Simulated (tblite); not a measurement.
**Geometry relaxation of C₂H₅F₃SSi**

- system: C₂H₅F₃SSi, SMILES FC(F)(F)SC[SiH3]
- method: GFN2-xTB geometry optimisation, gas phase (tblite 0.8.0)

It belongs to a series of runs on one base structure; here: constitutional isomer.

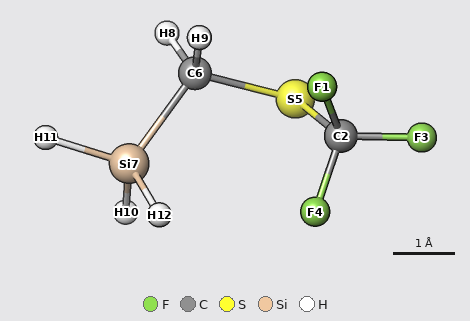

Fig. 1: The starting structure (ball-and-stick view, seen at a tilt; atoms are numbered from 1 in the order of the input). Bond lengths as drawn: C–F 1.34 to 1.37 Å, C–H 1.09 to 1.10 Å, C–S 1.79 to 1.81 Å, C–Si 1.86 Å and H–Si 1.48 Å.

Input:
```
{"job": {"kind": "relax", "xc": "GFN2-xTB", "basis": "xTB"}, "charge": 0, "multiplicity": 1}
F     -1.258900     0.054100     2.035800
C     -1.800100     0.288000     0.802100
F     -3.132200     0.251900     0.942600
F     -1.451400     1.544200     0.433800
S     -1.238600    -0.935500    -0.377000
C      0.522500    -1.016000     0.046500
Si     1.486900     0.418200    -0.628900
H      0.922700    -1.935800    -0.384300
H      0.647400    -1.116300     1.133900
H      1.278200     0.565900    -2.084500
H      2.933900     0.208000    -0.382500
H      1.090700     1.672500     0.054200
```

The first line tells a small driver script what to run in tblite; the rest is the geometry in Å.

Machine: 1 CPU thread, shared host.

Launch command:
```bash
OMP_NUM_THREADS=1 python <driver script> task.json out
```

The program's output:
```
step      E/eV     max force
  0    -707.23118    2.041
  1    -707.31814    0.820
  2    -707.34448    0.361
  3    -707.35459    0.248
  4    -707.36134    0.172
  5    -707.36395    0.121
  6    -707.36557    0.099
  7    -707.36632    0.078
  8    -707.36694    0.065
  9    -707.36747    0.056
 10    -707.36789    0.052
 11    -707.36821    0.051
 12    -707.36850    0.049
 13    -707.36875    0.043
 14    -707.36895    0.035
 15    -707.36912    0.036
 16    -707.36932    0.045
 17    -707.36958    0.056
 18    -707.36982    0.046
 19    -707.36995    0.022
 20    -707.37001    0.017
 21    -707.37005    0.017
 22    -707.37009    0.020
 23    -707.37014    0.019
 24    -707.37019    0.019
 25    -707.37025    0.026
 26    -707.37036    0.036
 27    -707.37051    0.045
 28    -707.37065    0.034
 29    -707.37074    0.025
 30    -707.37082    0.028
 31    -707.37094    0.039
 32    -707.37111    0.047
 33    -707.37134    0.044
 34    -707.37160    0.055
 35    -707.37190    0.058
 36    -707.37230    0.070
 37    -707.37280    0.074
 38    -707.37327    0.060
 39    -707.37360    0.039
 40    -707.37388    0.052
 41    -707.37432    0.092
 42    -707.37510    0.125
 43    -707.37611    0.124
 44    -707.37641    0.124
 45    -707.37734    0.086
 46    -707.37785    0.075
 47    -707.37900    0.062
 48    -707.38039    0.072
 49    -707.38223    0.072
 50    -707.38384    0.073
 51    -707.38454    0.083
 52    -707.38454    0.073
 53    -707.38510    0.054
 54    -707.38536    0.048
 55    -707.38625    0.050
 56    -707.38646    0.036
 57    -707.38659    0.029
 58    -707.38667    0.027
 59    -707.38685    0.039
 60    -707.38703    0.048
 61    -707.38724    0.036
 62    -707.38737    0.023
 63    -707.38744    0.023
 64    -707.38750    0.026
 65    -707.38759    0.029
 66    -707.38772    0.035
 67    -707.38788    0.044
 68    -707.38806    0.043
 69    -707.38825    0.034
 70    -707.38843    0.033
 71    -707.38855    0.028
 72    -707.38862    0.025
 73    -707.38868    0.025
 74    -707.38875    0.022
 75    -707.38882    0.021
 76    -707.38888    0.018
 77    -707.38890    0.012
 78    -707.38891    0.006
```

Trajectory as extended XYZ (Å, eV, eV/Å), 18 of the 79 frames kept, from step=0 to step=78:
```
12
Properties=species:S:1:pos:R:3:forces:R:3 step=0 energy=-707.23118
F    -1.2589    0.0541    2.0358   -0.4150   0.4550  -0.7670
C    -1.8001    0.2880    0.8021    0.0770   0.3020   0.7330
F    -3.1322    0.2519    0.9426    0.6410   0.1220  -0.0880
F    -1.4514    1.5442    0.4338   -0.3070  -0.5210   0.4650
S    -1.2386   -0.9355   -0.3770   -0.1230  -0.5950  -0.3490
C     0.5225   -1.0160    0.0465    0.1890  -0.7410   0.7160
Si    1.4869    0.4182   -0.6289    1.0030   1.6760  -0.5920
H     0.9227   -1.9358   -0.3843   -0.4010  -0.0600  -0.0420
H     0.6474   -1.1163    1.1339   -0.2850  -0.0240  -0.2590
H     1.2782    0.5659   -2.0845   -0.0790  -0.1460   0.3170
H     2.9339    0.2080   -0.3825   -0.3750  -0.1130   0.0170
H     1.0907    1.6725    0.0542    0.0730  -0.3540  -0.1510
12
Properties=species:S:1:pos:R:3:forces:R:3 step=5 energy=-707.36395
F    -1.2699    0.0835    2.0234    0.0090   0.0010   0.0080
C    -1.7924    0.2815    0.8087   -0.0010   0.0410   0.0660
F    -3.1145    0.2574    0.9378    0.0000  -0.0840  -0.0640
F    -1.4641    1.5327    0.4608    0.0260  -0.0170  -0.0500
S    -1.2304   -0.9730   -0.3830    0.0640   0.0350   0.0970
C     0.5485   -1.0156    0.0510   -0.0270  -0.0240  -0.0070
Si    1.5251    0.4794   -0.6485   -0.0280  -0.0390   0.0440
H     0.8920   -1.9502   -0.3909   -0.0380   0.0350  -0.0100
H     0.6215   -1.1227    1.1339   -0.0340   0.0120  -0.0950
H     1.2667    0.5564   -2.0802   -0.0530  -0.0130  -0.0440
H     2.9287    0.1953   -0.3768    0.0800  -0.0440   0.0300
H     1.0901    1.6745    0.0555    0.0030   0.0990   0.0250
12
Properties=species:S:1:pos:R:3:forces:R:3 step=9 energy=-707.36747
F    -1.2698    0.0882    2.0284   -0.0150   0.0360   0.0400
C    -1.7902    0.2831    0.8136    0.0120  -0.0310  -0.0320
F    -3.1131    0.2458    0.9287    0.0070  -0.0120   0.0010
F    -1.4623    1.5312    0.4566   -0.0090   0.0090   0.0010
S    -1.2264   -0.9724   -0.3725   -0.0430  -0.0120  -0.0280
C     0.5484   -1.0143    0.0474    0.0090   0.0260  -0.0110
Si    1.5276    0.4825   -0.6455    0.0090   0.0030   0.0020
H     0.8850   -1.9494   -0.3954    0.0090   0.0070  -0.0290
H     0.6162   -1.1226    1.1270    0.0300  -0.0060   0.0270
H     1.2578    0.5531   -2.0808   -0.0170  -0.0050   0.0510
H     2.9351    0.1880   -0.3724   -0.0350  -0.0080   0.0040
H     1.0929    1.6860    0.0568    0.0430  -0.0070  -0.0260
12
Properties=species:S:1:pos:R:3:forces:R:3 step=14 energy=-707.36895
F    -1.2747    0.0996    2.0350    0.0030  -0.0140  -0.0300
C    -1.7882    0.2804    0.8136   -0.0240   0.0200   0.0150
F    -3.1114    0.2366    0.9244   -0.0210   0.0110   0.0070
F    -1.4642    1.5295    0.4539   -0.0100  -0.0070  -0.0150
S    -1.2286   -0.9750   -0.3715    0.0190  -0.0010   0.0250
C     0.5474   -1.0119    0.0457   -0.0020  -0.0180   0.0150
Si    1.5285    0.4828   -0.6415    0.0020   0.0160  -0.0040
H     0.8843   -1.9434   -0.4050    0.0160   0.0050  -0.0080
H     0.6214   -1.1244    1.1253    0.0040  -0.0180   0.0000
H     1.2475    0.5508   -2.0716   -0.0090   0.0040  -0.0170
H     2.9323    0.1807   -0.3684    0.0030  -0.0140   0.0030
H     1.1069    1.6936    0.0519    0.0190   0.0160   0.0090
12
Properties=species:S:1:pos:R:3:forces:R:3 step=18 energy=-707.36982
F    -1.2774    0.1044    2.0326    0.0040  -0.0110   0.0230
C    -1.7944    0.2813    0.8135    0.0120  -0.0130  -0.0210
F    -3.1175    0.2361    0.9258    0.0070   0.0060  -0.0020
F    -1.4702    1.5279    0.4478   -0.0160   0.0150  -0.0220
S    -1.2261   -0.9792   -0.3653   -0.0450  -0.0050   0.0080
C     0.5491   -1.0125    0.0482    0.0210   0.0280  -0.0100
Si    1.5280    0.4850   -0.6394    0.0120   0.0120  -0.0080
H     0.8896   -1.9370   -0.4144    0.0010  -0.0050   0.0110
H     0.6282   -1.1327    1.1260    0.0050  -0.0210   0.0140
H     1.2376    0.5508   -2.0693    0.0050   0.0050   0.0130
H     2.9301    0.1711   -0.3652   -0.0070  -0.0040  -0.0140
H     1.1242    1.7040    0.0514    0.0020  -0.0060   0.0090
12
Properties=species:S:1:pos:R:3:forces:R:3 step=23 energy=-707.37014
F    -1.2783    0.1058    2.0328    0.0050   0.0150  -0.0110
C    -1.7949    0.2809    0.8123   -0.0100   0.0050   0.0050
F    -3.1179    0.2369    0.9259   -0.0090  -0.0070   0.0000
F    -1.4747    1.5279    0.4423    0.0120  -0.0090  -0.0040
S    -1.2285   -0.9829   -0.3615    0.0100  -0.0040   0.0040
C     0.5496   -1.0103    0.0488   -0.0080  -0.0130   0.0060
Si    1.5287    0.4870   -0.6386   -0.0010   0.0020   0.0040
H     0.8908   -1.9342   -0.4149    0.0000  -0.0020  -0.0080
H     0.6313   -1.1383    1.1261   -0.0030   0.0090   0.0030
H     1.2355    0.5528   -2.0673    0.0020   0.0090   0.0010
H     2.9297    0.1670   -0.3679    0.0030  -0.0020  -0.0120
H     1.1298    1.7065    0.0539   -0.0010  -0.0040   0.0110
12
Properties=species:S:1:pos:R:3:forces:R:3 step=28 energy=-707.37065
F    -1.2774    0.1215    2.0295   -0.0040   0.0010   0.0160
C    -1.7990    0.2804    0.8095    0.0130  -0.0100  -0.0130
F    -3.1218    0.2345    0.9260    0.0110   0.0070   0.0040
F    -1.4783    1.5224    0.4244   -0.0100   0.0050  -0.0170
S    -1.2308   -0.9963   -0.3503   -0.0140   0.0100  -0.0020
C     0.5474   -1.0103    0.0523    0.0330   0.0030  -0.0090
Si    1.5277    0.4896   -0.6324   -0.0020  -0.0100  -0.0070
H     0.8917   -1.9288   -0.4195    0.0060  -0.0180  -0.0050
H     0.6365   -1.1447    1.1282   -0.0070   0.0110   0.0090
H     1.2336    0.5668   -2.0605   -0.0180   0.0100   0.0040
H     2.9309    0.1570   -0.3860   -0.0110   0.0040   0.0090
H     1.1405    1.7072    0.0705    0.0030  -0.0140   0.0110
12
Properties=species:S:1:pos:R:3:forces:R:3 step=32 energy=-707.37111
F    -1.2769    0.1334    2.0293    0.0070   0.0080  -0.0260
C    -1.7984    0.2797    0.8066   -0.0060   0.0250   0.0190
F    -3.1209    0.2345    0.9268    0.0000  -0.0030  -0.0040
F    -1.4816    1.5188    0.4078    0.0030  -0.0030   0.0030
S    -1.2323   -1.0034   -0.3441    0.0400  -0.0100  -0.0080
C     0.5507   -1.0126    0.0529   -0.0430  -0.0180   0.0010
Si    1.5265    0.4894   -0.6303    0.0000   0.0080  -0.0030
H     0.8932   -1.9311   -0.4217    0.0040   0.0030   0.0280
H     0.6372   -1.1434    1.1303    0.0140  -0.0060  -0.0290
H     1.2281    0.5809   -2.0558   -0.0300   0.0070  -0.0080
H     2.9301    0.1527   -0.3972    0.0070   0.0000   0.0160
H     1.1455    1.7004    0.0870    0.0030  -0.0100   0.0100
12
Properties=species:S:1:pos:R:3:forces:R:3 step=37 energy=-707.37280
F    -1.2695    0.1943    2.0156    0.0380   0.0000  -0.0200
C    -1.8018    0.2836    0.7935    0.0140  -0.0330  -0.0600
F    -3.1226    0.2307    0.9277    0.0070  -0.0080  -0.0160
F    -1.4994    1.5046    0.3343    0.0080   0.0230   0.0190
S    -1.2302   -1.0411   -0.3156   -0.0690   0.0240   0.0110
C     0.5523   -1.0224    0.0549    0.0620   0.0340  -0.0010
Si    1.5206    0.4912   -0.6206   -0.0090  -0.0110   0.0060
H     0.9060   -1.9348   -0.4218   -0.0120  -0.0160  -0.0020
H     0.6573   -1.1533    1.1294    0.0080  -0.0110   0.0350
H     1.1786    0.6453   -2.0325   -0.0210  -0.0060   0.0380
H     2.9260    0.1264   -0.4358   -0.0160   0.0080  -0.0070
H     1.1840    1.6748    0.1627   -0.0090  -0.0040  -0.0030
12
Properties=species:S:1:pos:R:3:forces:R:3 step=41 energy=-707.37432
F    -1.2531    0.2318    1.9968    0.0100  -0.0290  -0.0300
C    -1.7984    0.2855    0.7768    0.0130   0.0470   0.0290
F    -3.1182    0.2272    0.9237    0.0240   0.0110  -0.0060
F    -1.5061    1.5003    0.2921   -0.0130  -0.0020  -0.0170
S    -1.2339   -1.0596   -0.3008    0.0890  -0.0170  -0.0180
C     0.5579   -1.0290    0.0574   -0.0550  -0.0460   0.0340
Si    1.5142    0.4905   -0.6140   -0.0070   0.0130   0.0300
H     0.9101   -1.9447   -0.4152   -0.0160   0.0160  -0.0140
H     0.6700   -1.1564    1.1329   -0.0130  -0.0050   0.0010
H     1.1391    0.6880   -2.0106   -0.0200  -0.0140   0.0180
H     2.9206    0.1170   -0.4617   -0.0030   0.0060  -0.0220
H     1.1989    1.6487    0.2143   -0.0090   0.0190  -0.0060
12
Properties=species:S:1:pos:R:3:forces:R:3 step=46 energy=-707.37785
F    -1.2147    0.2950    1.9489   -0.0010   0.0320   0.0250
C    -1.7870    0.2964    0.7418   -0.0040  -0.0250   0.0000
F    -3.1026    0.2253    0.9142   -0.0100   0.0120   0.0290
F    -1.5271    1.4947    0.2019    0.0420  -0.0300  -0.0320
S    -1.2233   -1.0981   -0.2741   -0.0150   0.0380  -0.0370
C     0.5625   -1.0484    0.0760    0.0290   0.0190  -0.0130
Si    1.4955    0.4911   -0.5855    0.0030   0.0040   0.0140
H     0.9147   -1.9534   -0.4156    0.0370  -0.0030   0.0210
H     0.6950   -1.1759    1.1493   -0.0450  -0.0600  -0.0080
H     1.0509    0.7610   -1.9487   -0.0200  -0.0260   0.0130
H     2.9031    0.0970   -0.5236   -0.0010   0.0180  -0.0200
H     1.2343    1.6146    0.3071   -0.0140   0.0210   0.0080
12
Properties=species:S:1:pos:R:3:forces:R:3 step=50 energy=-707.38384
F    -1.1687    0.3890    1.8921   -0.0060  -0.0120  -0.0320
C    -1.7712    0.3049    0.7020    0.0320   0.0080  -0.0230
F    -3.0810    0.2321    0.9171    0.0510   0.0250  -0.0160
F    -1.5325    1.4662    0.0754   -0.0210   0.0030   0.0310
S    -1.2088   -1.1273   -0.2632   -0.0530  -0.0290   0.0410
C     0.5741   -1.0709    0.0974    0.0030  -0.0090  -0.0030
Si    1.4737    0.4987   -0.5409   -0.0120  -0.0030  -0.0190
H     0.9388   -1.9636   -0.4068    0.0270   0.0070  -0.0370
H     0.7003   -1.2301    1.1665   -0.0330   0.0080   0.0230
H     0.9317    0.8364   -1.8551    0.0020  -0.0250   0.0390
H     2.8758    0.0869   -0.6162   -0.0050   0.0520   0.0110
H     1.2691    1.5770    0.4234    0.0150  -0.0240  -0.0150
12
Properties=species:S:1:pos:R:3:forces:R:3 step=55 energy=-707.38625
F    -1.1457    0.4043    1.8696    0.0110  -0.0080   0.0040
C    -1.7579    0.3105    0.6860    0.0000  -0.0100   0.0000
F    -3.0652    0.2405    0.9137   -0.0050   0.0170  -0.0040
F    -1.5284    1.4683    0.0513    0.0120  -0.0040  -0.0150
S    -1.2097   -1.1372   -0.2631    0.0070  -0.0070   0.0170
C     0.5739   -1.0828    0.1029    0.0050   0.0020   0.0030
Si    1.4633    0.4957   -0.5298   -0.0270  -0.0140   0.0400
H     0.9508   -1.9690   -0.4042   -0.0150   0.0060  -0.0100
H     0.6896   -1.2422    1.1739   -0.0030  -0.0020  -0.0130
H     0.8926    0.8451   -1.8238   -0.0190  -0.0030  -0.0450
H     2.8672    0.1067   -0.6345    0.0290   0.0150   0.0070
H     1.2706    1.5595    0.4499    0.0060   0.0080   0.0150
12
Properties=species:S:1:pos:R:3:forces:R:3 step=60 energy=-707.38703
F    -1.1347    0.4111    1.8601   -0.0110   0.0060   0.0050
C    -1.7533    0.3108    0.6800    0.0040   0.0090   0.0010
F    -3.0602    0.2506    0.9119    0.0030   0.0010   0.0060
F    -1.5218    1.4625    0.0343    0.0210  -0.0040  -0.0080
S    -1.2103   -1.1455   -0.2566   -0.0130  -0.0160  -0.0130
C     0.5734   -1.0869    0.1058   -0.0150  -0.0040  -0.0040
Si    1.4557    0.4965   -0.5208    0.0140   0.0260  -0.0380
H     0.9522   -1.9676   -0.4084   -0.0080  -0.0090  -0.0080
H     0.6861   -1.2538    1.1750    0.0290  -0.0020   0.0150
H     0.8727    0.8435   -1.8148    0.0120  -0.0100   0.0300
H     2.8650    0.1211   -0.6404   -0.0260   0.0090   0.0120
H     1.2763    1.5571    0.4658   -0.0110  -0.0060   0.0010
12
Properties=species:S:1:pos:R:3:forces:R:3 step=64 energy=-707.38750
F    -1.1319    0.4141    1.8582   -0.0060   0.0000  -0.0050
C    -1.7500    0.3107    0.6782    0.0000   0.0010  -0.0040
F    -3.0570    0.2572    0.9112    0.0020   0.0110  -0.0030
F    -1.5114    1.4573    0.0258    0.0050  -0.0010   0.0030
S    -1.2134   -1.1511   -0.2544    0.0080   0.0020   0.0250
C     0.5710   -1.0888    0.1053    0.0130  -0.0010  -0.0060
Si    1.4517    0.4986   -0.5206   -0.0100  -0.0090   0.0180
H     0.9475   -1.9697   -0.4110    0.0080   0.0020  -0.0040
H     0.6913   -1.2552    1.1748    0.0020  -0.0040  -0.0170
H     0.8670    0.8419   -1.8123   -0.0020   0.0090  -0.0010
H     2.8621    0.1326   -0.6379   -0.0010  -0.0100   0.0030
H     1.2742    1.5518    0.4745   -0.0190   0.0010  -0.0100
12
Properties=species:S:1:pos:R:3:forces:R:3 step=69 energy=-707.38825
F    -1.1313    0.4314    1.8523    0.0210   0.0180   0.0200
C    -1.7463    0.3126    0.6723    0.0080  -0.0020   0.0230
F    -3.0536    0.2746    0.9057   -0.0020   0.0100  -0.0300
F    -1.4949    1.4451    0.0000   -0.0110  -0.0090   0.0060
S    -1.2157   -1.1706   -0.2268   -0.0090  -0.0050  -0.0220
C     0.5735   -1.0946    0.1026   -0.0150  -0.0130   0.0120
Si    1.4415    0.5017   -0.5111    0.0080   0.0060  -0.0260
H     0.9479   -1.9686   -0.4263    0.0100   0.0020  -0.0090
H     0.7111   -1.2682    1.1678    0.0080  -0.0180   0.0250
H     0.8512    0.8534   -1.7980    0.0010   0.0110  -0.0020
H     2.8511    0.1346   -0.6378   -0.0030   0.0000   0.0050
H     1.2668    1.5480    0.4911   -0.0160   0.0010  -0.0020
12
Properties=species:S:1:pos:R:3:forces:R:3 step=73 energy=-707.38868
F    -1.1282    0.4401    1.8530   -0.0080   0.0000   0.0060
C    -1.7421    0.3132    0.6732    0.0010   0.0030  -0.0120
F    -3.0510    0.2860    0.8985    0.0040  -0.0140   0.0110
F    -1.4852    1.4384   -0.0084    0.0130   0.0200  -0.0070
S    -1.2174   -1.1780   -0.2174    0.0060  -0.0020   0.0040
C     0.5735   -1.0994    0.1025    0.0070   0.0030   0.0070
Si    1.4361    0.5024   -0.5096   -0.0130  -0.0090   0.0050
H     0.9497   -1.9688   -0.4335   -0.0040   0.0040   0.0000
H     0.7199   -1.2770    1.1666   -0.0040  -0.0150   0.0020
H     0.8456    0.8597   -1.7938   -0.0050   0.0060  -0.0190
H     2.8459    0.1382   -0.6350    0.0080   0.0000   0.0030
H     1.2543    1.5446    0.4956   -0.0040   0.0030   0.0000
12
Properties=species:S:1:pos:R:3:forces:R:3 step=78 energy=-707.38891
F    -1.1310    0.4356    1.8588    0.0010   0.0040   0.0010
C    -1.7395    0.3142    0.6754    0.0010   0.0020   0.0020
F    -3.0492    0.2892    0.8962    0.0000  -0.0010   0.0000
F    -1.4755    1.4410   -0.0017   -0.0040   0.0030   0.0010
S    -1.2169   -1.1769   -0.2155   -0.0030  -0.0010  -0.0040
C     0.5739   -1.1002    0.1027   -0.0020  -0.0040  -0.0020
Si    1.4332    0.5020   -0.5117    0.0010   0.0030   0.0010
H     0.9481   -1.9672   -0.4380    0.0030  -0.0050  -0.0010
H     0.7209   -1.2840    1.1657    0.0040   0.0000   0.0000
H     0.8498    0.8531   -1.8021    0.0020  -0.0050   0.0000
H     2.8460    0.1429   -0.6235   -0.0020   0.0000  -0.0010
H     1.2416    1.5496    0.4856   -0.0020   0.0030   0.0050
```

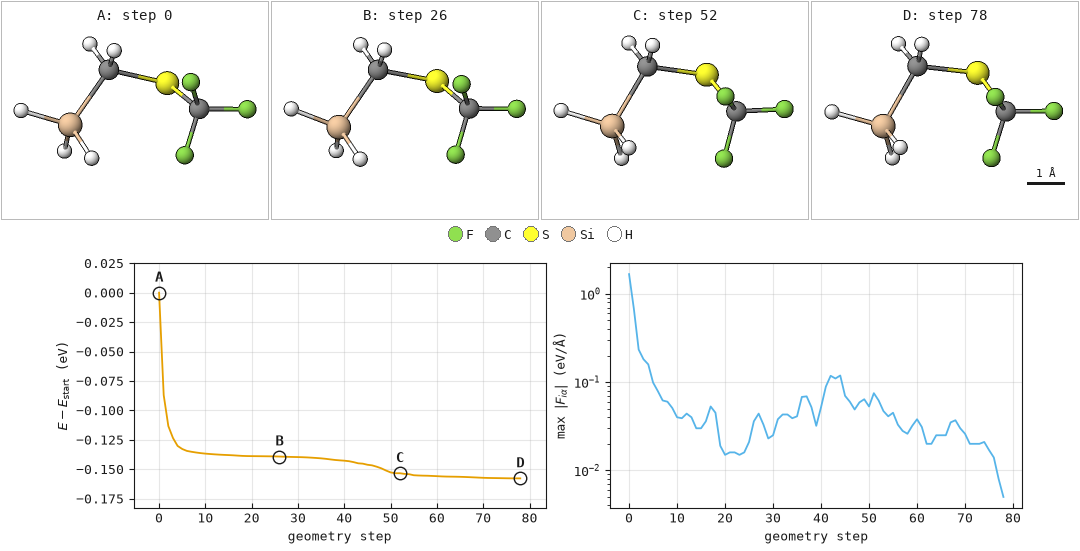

Fig. 2: Frames of the relaxation (ball-and-stick view, seen at a tilt) above the curves, on which the letters mark them (steps are counted from 0).

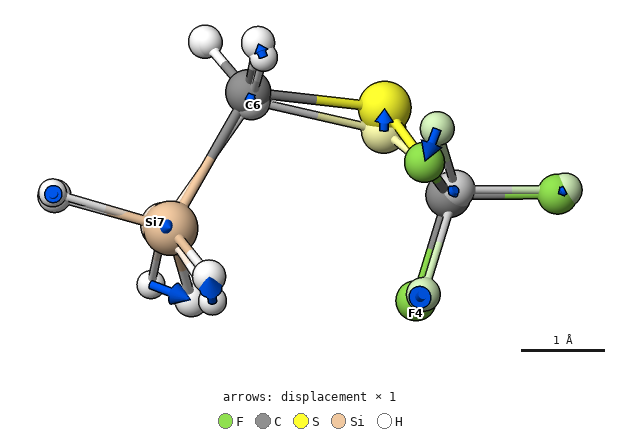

Fig. 3: Start (faint) and end (solid) with the displacements as blue arrows, at true length (ball-and-stick view, seen at a tilt). The two geometries are laid on each other by the best rigid fit. H10 moves most after the best rigid fit: 0.59 Å. Largest moves by element: H 0.59 Å, F 0.45 Å, S 0.29 Å, Si 0.16 Å, C 0.15 Å. Among the contacts that change: C6–Si7 1.856 → 1.919 Å, F1–C2 1.367 → 1.336 Å, C2–S5 1.790 → 1.814 Å, Si7–H10 1.478 → 1.459 Å. Among the angles that change: C6–Si7–H11 109.7° → 104.6°, S5–C6–H8 107.5° → 102.6°, H10–Si7–H11 108.4° → 112.2°. After 78 geometry steps the energy has fallen by 0.158 eV. The largest force component goes from 1.7 to 0.005 eV/Å. (Atoms are counted from 1 in the order of the input.)

Results in brief:

| quantity | value |
| --- | --- |
| outcome | converged |
| total energy | −707.3889 eV |
| wall time | 1.2 s |
| peak memory | 0.18 GiB |

Hardware used: one thread of Intel Xeon at 2.5 GHz. The machine was shared with other jobs.
